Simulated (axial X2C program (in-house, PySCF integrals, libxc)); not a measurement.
**Run report: IZr, relativistic diatomic calculation**

IZr, single determinant with Ω = 3/2. Computed at this level: PBE0, two-component X2C with atomic mean-field Coulomb and Gaunt terms, I dyall-cv3z, Zr dyall-cv3z (cores contracted) (axial X2C program (in-house, PySCF integrals, libxc)).

**Input**
```
{"zs": [53, 40], "q": 0, "bas": ["dyall-cv3z", "dyall-cv3z"], "levels": ["PBE0", "HF", "BLYP"], "cc": true, "r0": 2.87, "thr": -1.0, "nmax": 90, "npts": 10, "nst": 2, "ntry": 6}
```

The line is the task of a batch: nuclear charges, charge, bases, the levels to run, a first guess of the distance and further settings. This report covers PBE0 with spin-orbit coupling. The log is that of the reference distance 2.71 Å.

Hardware: 1 thread of Arm Neoverse V1, 24 GiB of memory available, shared host.

The run was one of a batch that the task file lists, launched with:
```bash
python <driver script> task.json out
```

**Log**
```
two-component X2C + atomic mean field  PBE0
basis functions 285  fitting functions 1364  grid points 5804
iter        total energy     max residual
   1     -10708.389215100     4.29e+00
   2     -10709.054012767     8.79e-02
   3     -10709.058772658     1.86e-02
   4     -10709.059772061     2.21e-02
   5     -10709.060352607     2.53e-03
   6     -10709.060423347     4.96e-03
   7     -10709.060466799     1.11e-03
   8     -10709.060467782     1.63e-04
   9     -10709.060468206     1.69e-04
  10     -10709.060468246     4.70e-05
  11     -10709.060468259     3.44e-05
  12     -10709.060468264     4.83e-06
converged
one-electron -15538.89772812  Coulomb 4719.46254715  exact exchange -73.32215061  xc functional -224.34685078  nuclear repulsion 413.96888825  atomic mean-field constant -5.92517416
```

**The points of the curve**

| R (Å) | E (hartree) | dipole (D; origin at the first atom, positive when the second is positive) | highest filled (eV) | lowest empty (eV) |
| --- | --- | --- | --- | --- |
| 2.547 | −10709.055628 | 3.66 | −4.26 | −1.91 |
| 2.629 | −10709.059518 | 3.98 | −4.38 | −2.02 |
| 2.710 | −10709.060468 | 4.32 | −4.50 | −2.13 |
| 2.805 | −10709.058863 | 4.75 | −4.64 | −2.27 |
| 2.900 | −10709.055172 | 5.20 | −4.77 | −2.41 |

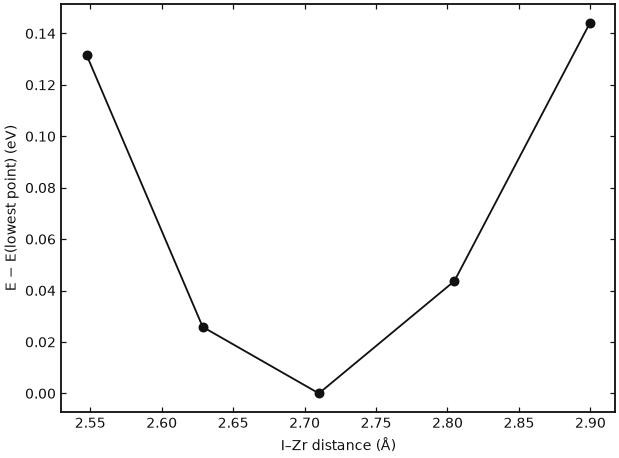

Fig. 1: Energy at 5 bond lengths, for one set of occupations held fixed; the line joins the points. A polynomial of degree 3 through 5 points gives rₑ = 2.701 Å, ωₑ = 218.7 cm⁻¹ and Bₑ = 0.04392 cm⁻¹. The minimum lies 3.51 eV below I + Zr, each computed as one determinant at the same level.

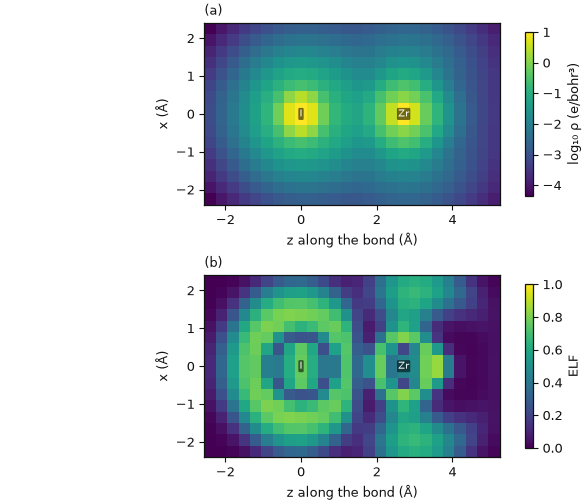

Fig. 2: (a) electron density on a logarithmic scale; (b) electron localisation function, in a plane that holds the axis, at 2.71 Å, on points 0.3 Å apart (one half computed, the other mirrored); the structure near the nuclei is finer than these points.

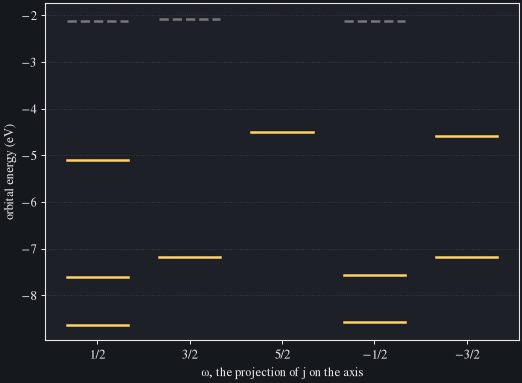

Fig. 3: Orbital energies near the frontier at 2.71 Å, filled (solid) and empty (dashed). The highest filled spinor (5/2; 100 % Zr d) lies at −4.50 eV, the lowest empty one (1/2; 42 % Zr d, 38 % Zr p) at −2.13 eV.

**Results in brief**

- outcome: converged
- bond length rₑ: 2.701 Å
- ωₑ: 218.7 cm⁻¹
- energy at the minimum: −10709.06048 hartree
- depth below the fragments: 3.51 eV
- wall time: 25 s
- peak memory: 0.86 GiB

**Notes**

Caveats: 5 of the 10 points asked for were kept.
